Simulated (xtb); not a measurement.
**Run report: BSiHSOF₂ (charge +1), geometry relaxation (part 3 of 4)**

BSiHSOF₂, charge +1, multiplicity 2; GFN2-xTB (xtb 6.7.1). The starting geometry was optimised with GFN2-xTB. The settings are looser than a standard set-up, so the numbers are not reference values.

Geometry of the input (Å):
```
F  0.2479  -1.8007  1.6589
Si -0.1194  -1.1262  0.2596
F  0.0462  -2.3628  -0.7358
O  1.2967  -0.0868  -0.1020
B  0.2110  0.6640  -0.1806
S  -0.1490  2.3568  -0.5390
H  -1.4722  2.2878  -0.4069
```

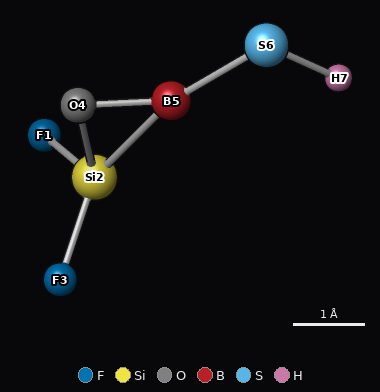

*The geometry at step 7 of the log (ball-and-stick view, seen at a tilt; atoms are numbered from 1 in the order of the input).*

**Output, continued**
```
 SCC (total)                   0 d,  0 h,  0 min,  0.003 sec
 SCC setup                      ...        0 min,  0.000 sec (  1.410%)
 Dispersion                     ...        0 min,  0.000 sec (  0.440%)
 classical contributions        ...        0 min,  0.000 sec (  0.164%)
 integral evaluation            ...        0 min,  0.001 sec ( 25.260%)
 iterations                     ...        0 min,  0.001 sec ( 25.145%)
 molecular gradient             ...        0 min,  0.001 sec ( 43.804%)
 printout                       ...        0 min,  0.000 sec (  3.391%)

         :::::::::::::::::::::::::::::::::::::::::::::::::::::
         ::                     SUMMARY                     ::
         :::::::::::::::::::::::::::::::::::::::::::::::::::::
         :: total energy             -19.903968384789 Eh    ::
         :: gradient norm              0.000296498486 Eh/a0 ::
         :: HOMO-LUMO gap              3.624578599395 eV    ::
         ::.................................................::
         :: SCC energy               -19.993472153295 Eh    ::
         :: -> isotropic ES            0.172277572488 Eh    ::
         :: -> anisotropic ES          0.001336884999 Eh    ::
         :: -> anisotropic XC         -0.004538960833 Eh    ::
         :: -> dispersion             -0.004076891324 Eh    ::
         :: repulsion energy           0.089503768507 Eh    ::
         :: add. restraining           0.000000000000 Eh    ::
         :: total charge               1.000000000001 e     ::
         :::::::::::::::::::::::::::::::::::::::::::::::::::::

           -------------------------------------------------
          |                Numerical Hessian                |
           -------------------------------------------------
step length          :   0.00500
SCC accuracy         :   0.30000
Hessian scale factor :   1.00000
frozen atoms in %    :   0.00000    0
RMS gradient         :   0.00030
estimated CPU  time      0.00 min

writing file <hessian>, containing the non-mass-weighted Hessian matrix in atomic units (Eₕ/Bohr²).

 projected vibrational frequencies (cm⁻¹)
eigval :       -0.00    -0.00    -0.00    -0.00     0.00     0.00
eigval :       64.18   149.93   182.40   192.07   216.91   218.57
eigval :      319.38   376.30   586.46   691.70   781.13   940.43
eigval :     1039.71  1326.06  2316.05
           -------------------------------------------------
          |                Property Printout                |
           -------------------------------------------------

    * Orbital Energies and Occupations

         #    Occupation            Energy/Eh            Energy/eV
      -------------------------------------------------------------
         1        2.0000           -1.1416675             -31.0664
       ...           ...                  ...                  ...
         5        2.0000           -0.8632857             -23.4912
         6        2.0000           -0.7986022             -21.7311
         7        1.9999           -0.7770873             -21.1456
         8        1.9999           -0.7763423             -21.1253
         9        1.9998           -0.7548486             -20.5405
        10        1.9997           -0.7531915             -20.4954
        11        1.9996           -0.7452482             -20.2792
        12        1.9995           -0.7422146             -20.1967
        13        1.9993           -0.7375283             -20.0692
        14        1.9979           -0.7210826             -19.6217
        15        1.9936           -0.7028952             -19.1268
        16        1.7247           -0.6385409             -17.3756
        17        1.2684           -0.6083686             -16.5546 (HOMO)
        18        0.0142           -0.4751677             -12.9300 (LUMO)
        19        0.0036           -0.4534396             -12.3387
        20        0.0000           -0.3796385             -10.3305
        21        0.0000           -0.3543565              -9.6425
        22        0.0000           -0.3450536              -9.3894
        23        0.0000           -0.3081750              -8.3859
        24        0.0000           -0.2933422              -7.9822
        25                         -0.2293815              -6.2418
        26                         -0.2118802              -5.7656
        27                         -0.1961038              -5.3363
        28                         -0.1650548              -4.4914
       ...                                ...                  ...
        35                          0.8922919              24.2805
      -------------------------------------------------------------
                  HL-Gap            0.1332010 Eh            3.6246 eV
             Fermi-level           -0.5827483 Eh          -15.8574 eV

     #   Z          covCN         q      C6AA      α(0)
     1   9          0.705    -0.096    10.223     3.775
     2  14          3.116     0.714   147.057    26.051
     3   9          0.705    -0.096    10.222     3.775
     4   8          1.556    -0.261    18.396     5.787
     5   5          2.627     0.348    16.710     6.909
     6  16          1.824     0.161   134.647    19.531
     7   1          0.922     0.229     0.964     1.535

 Mol. C6AA /au·bohr⁶  :       1501.548821
 Mol. C8AA /au·bohr⁸  :      64812.717104
 Mol. α(0) /au        :         67.362193

Wiberg/Mayer (AO) data.
largest (>0.10) Wiberg bond orders for each atom

 ---------------------------------------------------------------------------
     #   Z sym  total        # sym  WBO       # sym  WBO       # sym  WBO
 ---------------------------------------------------------------------------
     1   9      1.408 --     2      1.259
     2  14      3.950 --     3      1.259     1      1.259     4      0.850
                             5      0.551
     3   9      1.408 --     2      1.259
     4   8      2.359 --     5      1.351     2      0.850
     5   5      3.277 --     4      1.351     6      1.269     2      0.551
     6  16      2.254 --     5      1.269     7      0.901
     7   1      0.940 --     6      0.901
 ---------------------------------------------------------------------------

Topologies differ in total number of bonds
Writing topology from bond orders to xtbtopo.mol

molecular dipole:
                 x           y           z       tot (Debye)
 q only:       -1.171       1.331      -0.222
   full:       -0.988       1.264      -0.223       4.117
molecular quadrupole (traceless):
                xx          xy          yy          xz          yz          zz
 q only:       -3.863      -4.284       9.368       0.816      -3.254      -5.505
  q+dip:       -1.465      -4.503       6.306       0.731      -2.324      -4.842
   full:       -0.903      -4.134       6.120       0.563      -2.408      -5.217

           -------------------------------------------------
          |                Geometry Summary                 |
           -------------------------------------------------

      molecular mass/u    :      125.9654662
   center of mass at/Å    :        0.1683635      -0.2346135       0.0315606
  moments of inertia/u·Å² :        0.8847254E+02   0.4353025E+03   0.4746462E+03
rotational constants/cm⁻¹ :        0.1905408E+00   0.3872625E-01   0.3551621E-01

 * 7 selected distances

     #   Z          #   Z                                           value/Å
     1   9          2  14                                         1.5635068
Molecule has the following symmetry elements: (sigma)
It seems to be the Cs point group
     2  14          3   9                                         1.5634925
     2  14          4   8                                         1.6952983
     2  14          5   5                                         1.9607509 (max)
     4   8          5   5                                         1.3264596 (min)
     5   5          6  16                                         1.7602173
     6  16          7   1                                         1.3448741

 * 6 distinct bonds (by element types)

   Z      Z             #   av. dist./Å        max./Å        min./Å
   5 B    8 O           1     1.3264596     1.3264596     1.3264596
   5 B   14 Si          1     1.9607509     1.9607509     1.9607509
   8 O   14 Si          1     1.6952983     1.6952983     1.6952983
   9 F   14 Si          2     1.5634996     1.5635068     1.5634925
   1 H   16 S           1     1.3448741     1.3448741     1.3448741
   5 B   16 S           1     1.7602173     1.7602173     1.7602173

           -------------------------------------------------
          |               Frequency Printout                |
           -------------------------------------------------
 projected vibrational frequencies (cm⁻¹)
eigval :       -0.00    -0.00    -0.00    -0.00     0.00     0.00
eigval :       64.18   149.93   182.40   192.07   216.91   218.57
eigval :      319.38   376.30   586.46   691.70   781.13   940.43
eigval :     1039.71  1326.06  2316.05
 reduced masses (amu)
    1:     11.54    2:     17.23    3:     18.36    4:     19.51    5:     15.67    6:     19.52
    7:     16.76    8:      9.62    9:     19.98   10:      1.90   11:      4.44   12:     12.32
   13:      3.09   14:     19.84   15:     16.01   16:      4.53   17:      1.34   18:     19.42
   19:     22.51   20:     11.95   21:      1.04
 IR intensities (km·mol⁻¹)
    1:     11.08    2:      5.91    3:      0.01    4:      2.69    5:     10.05    6:      2.86
    7:      1.74    8:     21.72    9:     24.32   10:     75.71   11:      1.15   12:     48.37
   13:      0.05   14:     22.41   15:     14.07   16:     66.51   17:     31.91   18:    347.25
   19:    217.77   20:    208.72   21:     41.10
 Raman intensities (Ä⁴*amu⁻¹)
    1:      0.00    2:      0.00    3:      0.00    4:      0.00    5:      0.00    6:      0.00
    7:      0.00    8:      0.00    9:      0.00   10:      0.00   11:      0.00   12:      0.00
   13:      0.00   14:      0.00   15:      0.00   16:      0.00   17:      0.00   18:      0.00
   19:      0.00   20:      0.00   21:      0.00
 output can be read by thermo (or use thermo option).
 writing <g98.out> molden fake output.
 recommended (thermochemical) frequency scaling factor: 1.0
           -------------------------------------------------
          |             Thermodynamic Functions             |
           -------------------------------------------------

cs  symmetry found (for desy threshold:  0.10E+00) used in thermo

          ...................................................
          :                      SETUP                      :
          :.................................................:
          :  # frequencies                          15      :
          :  # imaginary freq.                       0      :
          :  linear?                             false      :
          :  only rotor calc.                    false      :
          :  symmetry                               cs      :
          :  rotational number                       1      :
          :  scaling factor                  1.0000000      :
          :  rotor cutoff                   50.0000000 cm⁻¹ :
          :  imag. cutoff                  -20.0000000 cm⁻¹ :
          :.................................................:

    mode    ω/cm⁻¹     T·S(HO)/kcal·mol⁻¹    T·S(FR)/kcal·mol⁻¹   T·S(vib)
   ------------------------------------------------------------------------
       1     64.18    -1.28933 ( 73.08%)    -0.98237 ( 26.92%)    -1.20669
       2    149.93    -0.79700 ( 98.78%)    -0.73114 (  1.22%)    -0.79620
       3    182.40    -0.68684 ( 99.44%)    -0.67307 (  0.56%)    -0.68676
       4    192.07    -0.65826 ( 99.54%)    -0.65779 (  0.46%)    -0.65825
       5    216.91    -0.59176 ( 99.72%)    -0.62176 (  0.28%)    -0.59184
       6    218.57    -0.58763 ( 99.73%)    -0.61950 (  0.27%)    -0.58772
   ------------------------------------------------------------------------

   temp. (K)  partition function   enthalpy   heat capacity  entropy
                                   cal/mol     cal/K/mol   cal/K/mol   J/K/mol
 298.15  VIB   85.2                 3051.780     17.596     18.789
         ROT  0.327E+06              888.727      2.981     28.211
         INT  0.278E+08             3940.507     20.577     47.000
         TR   0.433E+26             1481.212      4.968     40.406
         TOT                        5421.7197    25.5447    87.4065   365.7088

       T/K    H(0)-H(T)+PV         H(T)/Eh          T*S/Eh         G(T)/Eh
   ------------------------------------------------------------------------
    298.15    0.864006E-02    0.300577E-01    0.415296E-01   -0.114719E-01
   ------------------------------------------------------------------------

         :::::::::::::::::::::::::::::::::::::::::::::::::::::
         ::                  THERMODYNAMIC                  ::
         :::::::::::::::::::::::::::::::::::::::::::::::::::::
         :: total free energy         -19.915440302755 Eh   ::
         ::.................................................::
         :: total energy              -19.903968384790 Eh   ::
         :: zero point energy           0.021417665567 Eh   ::
         :: G(RRHO) w/o ZPVE           -0.032889583533 Eh   ::
         :: G(RRHO) contrib.           -0.011471917966 Eh   ::
         :::::::::::::::::::::::::::::::::::::::::::::::::::::

optimized geometry written to: xtbopt.gen

           -------------------------------------------------
          | TOTAL ENERGY              -19.903968384790 Eh   |
          | TOTAL ENTHALPY            -19.873910658897 Eh   |
          | TOTAL FREE ENERGY         -19.915440302755 Eh   |
          | GRADIENT NORM               0.000296554280 Eh/α |
          | HOMO-LUMO GAP               3.624582425233 eV   |
           -------------------------------------------------

------------------------------------------------------------------------
------------------------------------------------------------------------
 total:
 *  cpu-time:     0 d,  0 h,  0 min,  0.258 sec
 * ratio c/w:     1.000 speedup
 SCF:
 *  cpu-time:     0 d,  0 h,  0 min,  0.007 sec
 * ratio c/w:     1.000 speedup
 ANC optimizer:
 *  cpu-time:     0 d,  0 h,  0 min,  0.066 sec
 * ratio c/w:     1.000 speedup
 analytical hessian:
 *  cpu-time:     0 d,  0 h,  0 min,  0.177 sec
 * ratio c/w:     1.000 speedup
```

**File vibspectrum**
```
$vibrational spectrum
#  mode     symmetry     wave number   IR intensity    selection rules
#                         cm**(-1)      (km*mol⁻¹)        IR
     1                      -0.00         0.00000          -
     2                      -0.00         0.00000          -
     3                      -0.00         0.00000          -
     4                      -0.00         0.00000          -
     5                       0.00         0.00000          -
     6                       0.00         0.00000          -
     7        a             64.18         1.73931         YES
     8        a            149.93        21.71668         YES
     9        a            182.40        24.31556         YES
    10        a            192.07        75.71272         YES
    11        a            216.91         1.14694         YES
    12        a            218.57        48.37445         YES
    13        a            319.38         0.04545         YES
    14        a            376.30        22.41000         YES
    15        a            586.46        14.06671         YES
    16        a            691.70        66.50942         YES
    17        a            781.13        31.91442         YES
    18        a            940.43       347.24544         YES
    19        a           1039.71       217.77471         YES
    20        a           1326.06       208.71579         YES
    21        a           2316.05        41.10035         YES
$end
```

**Trajectory as extended XYZ (Å, eV, eV/Å), 14 frames, from step=0 to step=13**
```
7
Properties=species:S:1:pos:R:3 step=0 energy=-541.40011
F     0.2479   -1.8007    1.6589
Si   -0.1194   -1.1262    0.2596
F     0.0462   -2.3628   -0.7358
O     1.2967   -0.0868   -0.1020
B     0.2110    0.6640   -0.1806
S    -0.1490    2.3568   -0.5390
H    -1.4722    2.2878   -0.4069
7
Properties=species:S:1:pos:R:3 step=1 energy=-541.50144
F     0.2398   -1.8084    1.6678
Si   -0.0926   -1.1537    0.2638
F     0.0371   -2.3731   -0.7390
O     1.2903   -0.0793   -0.1032
B     0.2220    0.6718   -0.1837
S    -0.1521    2.3670   -0.5410
H    -1.4832    2.3077   -0.4106
7
Properties=species:S:1:pos:R:3 step=2 energy=-541.57018
F     0.2273   -1.8121    1.6833
Si   -0.0465   -1.1944    0.2698
F     0.0223   -2.3822   -0.7493
O     1.2816   -0.0762   -0.1032
B     0.2348    0.6799   -0.1871
S    -0.1586    2.3783   -0.5430
H    -1.4996    2.3385   -0.4164
7
Properties=species:S:1:pos:R:3 step=3 energy=-541.58312
F     0.2232   -1.8077    1.6926
Si   -0.0270   -1.2069    0.2713
F     0.0164   -2.3817   -0.7589
O     1.2790   -0.0820   -0.1015
B     0.2347    0.6828   -0.1878
S    -0.1615    2.3807   -0.5433
H    -1.5037    2.3468   -0.4180
7
Properties=species:S:1:pos:R:3 step=4 energy=-541.60157
F     0.2168   -1.7927    1.7128
Si    0.0108   -1.2248    0.2728
F     0.0058   -2.3757   -0.7829
O     1.2721   -0.0979   -0.0970
B     0.2275    0.6875   -0.1882
S    -0.1649    2.3806   -0.5434
H    -1.5069    2.3549   -0.4198
7
Properties=species:S:1:pos:R:3 step=5 energy=-541.60895
F     0.2145   -1.7794    1.7244
Si    0.0319   -1.2297    0.2725
F     0.0007   -2.3678   -0.7989
O     1.2653   -0.1081   -0.0939
B     0.2171    0.6882   -0.1873
S    -0.1639    2.3753   -0.5427
H    -1.5044    2.3534   -0.4199
7
Properties=species:S:1:pos:R:3 step=6 energy=-541.61198
F     0.2153   -1.7731    1.7260
Si    0.0358   -1.2265    0.2714
F     0.0008   -2.3626   -0.8033
O     1.2618   -0.1097   -0.0931
B     0.2081    0.6856   -0.1858
S    -0.1606    2.3689   -0.5417
H    -1.5000    2.3493   -0.4194
7
Properties=species:S:1:pos:R:3 step=7 energy=-541.61328
F     0.2169   -1.7720    1.7238
Si    0.0343   -1.2221    0.2706
F     0.0025   -2.3604   -0.8022
O     1.2605   -0.1067   -0.0936
B     0.2010    0.6816   -0.1841
S    -0.1575    2.3635   -0.5408
H    -1.4965    2.3480   -0.4195
7
Properties=species:S:1:pos:R:3 step=8 energy=-541.61367
F     0.2175   -1.7732    1.7231
Si    0.0355   -1.2220    0.2705
F     0.0029   -2.3610   -0.8012
O     1.2603   -0.1043   -0.0940
B     0.1976    0.6793   -0.1832
S    -0.1566    2.3619   -0.5406
H    -1.4960    2.3512   -0.4204
7
Properties=species:S:1:pos:R:3 step=9 energy=-541.61426
F     0.2186   -1.7785    1.7225
Si    0.0434   -1.2252    0.2708
F     0.0034   -2.3647   -0.7989
O     1.2597   -0.0982   -0.0951
B     0.1873    0.6730   -0.1805
S    -0.1552    2.3599   -0.5404
H    -1.4959    2.3657   -0.4242
7
Properties=species:S:1:pos:R:3 step=10 energy=-541.61445
F     0.2188   -1.7799    1.7233
Si    0.0458   -1.2273    0.2711
F     0.0034   -2.3661   -0.7991
O     1.2593   -0.0989   -0.0948
B     0.1862    0.6735   -0.1806
S    -0.1559    2.3616   -0.5407
H    -1.4963    2.3689   -0.4250
7
Properties=species:S:1:pos:R:3 step=11 energy=-541.61451
F     0.2196   -1.7818    1.7231
Si    0.0468   -1.2283    0.2714
F     0.0040   -2.3675   -0.7983
O     1.2586   -0.0990   -0.0946
B     0.1843    0.6738   -0.1804
S    -0.1560    2.3628   -0.5410
H    -1.4961    2.3719   -0.4259
7
Properties=species:S:1:pos:R:3 step=12 energy=-541.61455
F     0.2205   -1.7836    1.7227
Si    0.0471   -1.2286    0.2715
F     0.0047   -2.3687   -0.7974
O     1.2576   -0.0988   -0.0945
B     0.1830    0.6741   -0.1803
S    -0.1558    2.3635   -0.5412
H    -1.4958    2.3741   -0.4266
7
Properties=species:S:1:pos:R:3 step=13 energy=-541.61457
F     0.2218   -1.7861    1.7219
Si    0.0469   -1.2287    0.2717
F     0.0057   -2.3701   -0.7960
O     1.2562   -0.0983   -0.0944
B     0.1815    0.6745   -0.1802
S    -0.1555    2.3640   -0.5413
H    -1.4955    2.3766   -0.4275
```
